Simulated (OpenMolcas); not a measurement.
Si2H6O (disilanol): methods side by side

The species is Si2H6O (9 atoms), meant as a singlet with charge 0. SMILES: `O[SiH2][SiH3]`. The coordinates come from a PBE0-D4/def2-TZVP relaxation. This is one conformer, not always the lowest.

| atom | x (Å) | y (Å) | z (Å) |
| --- | --- | --- | --- |
| O | -1.6090 | 1.0399 | -0.7620 |
| Si | 0.0048 | 0.9331 | -0.4159 |
| Si | 0.5442 | -1.0384 | 0.7386 |
| H | -1.9966 | 0.3414 | -1.2908 |
| H | 0.8306 | 0.9945 | -1.6578 |
| H | 0.3114 | 2.1252 | 0.4130 |
| H | 2.0129 | -1.1048 | 0.9745 |
| H | 0.1462 | -2.2282 | -0.0662 |
| H | -0.1560 | -1.1091 | 2.0495 |

Each level gives the dipole moment (D). The values are calculated.

| level | kind | program | value (D) | CPU time |
| --- | --- | --- | --- | --- |
| SVWN5/def2-SVPD | LDA | OpenMolcas | 1.16 | 46 s |
| BLYP/def2-SVPD | GGA | OpenMolcas | 1.13 | 59 s |
| PBE/def2-SVPD | GGA | OpenMolcas | 1.13 | 59 s |
| revPBE/def2-SVPD | GGA | OpenMolcas | 1.12 | 59 s |
| TPSS/def2-SVPD | meta-GGA | OpenMolcas | 1.14 | 74 s |
| B3LYP/def2-SVPD | global hybrid | OpenMolcas | 1.18 | 60 s |
| BHLYP/def2-SVPD | global hybrid | OpenMolcas | 1.23 | 52 s |
| M06-2X/def2-SVPD | hybrid meta-GGA | OpenMolcas | 1.19 | 66 s |

The values span 1.12 to 1.23 D. Magnitudes only. Times are those of the runs behind each value, whatever else they computed, on shared processors: orders of magnitude only.

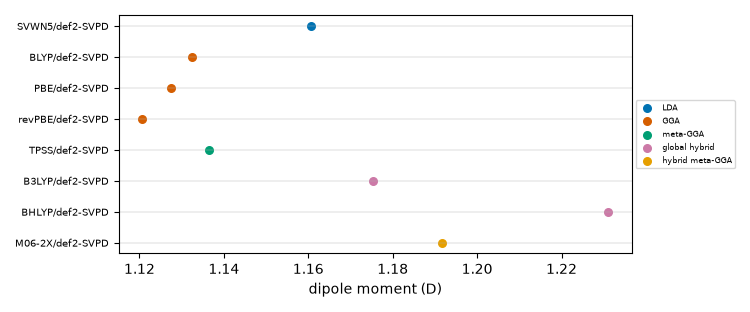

The values of the table, level by level.

Hardware for the timed runs behind this: one thread of Intel Xeon Platinum 8375C (Ice Lake). The hosts were shared with other jobs.
